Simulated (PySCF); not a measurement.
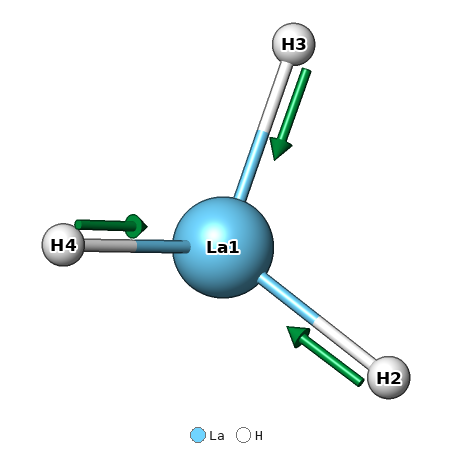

The arrows show one normal mode. Charge 0, singlet. Harmonic vibrations computed with RKS-based PBE0, La lcecp-1-TZVP with ECP46, H def2-TZVP; scalar-relativistic core potentials; density fitting (PySCF 2.14.0) at a stationary point of the same level.

### Describe the motion.

Mostly in-phase stretching of 3 La–H bonds.

### Estimate its harmonic wavenumber.

1423 cm⁻¹, symmetry a1 in C3v, infrared intensity 128 km/mol; it is mode 6 of 6 counted from the lowest.

The search tried a few shapes and spins; others may lie lower.

Timing: the PySCF run behind this (4 atoms in its input) took 10 s on 2 threads of Arm Neoverse V1. The host was shared with other jobs, which can slow a run.
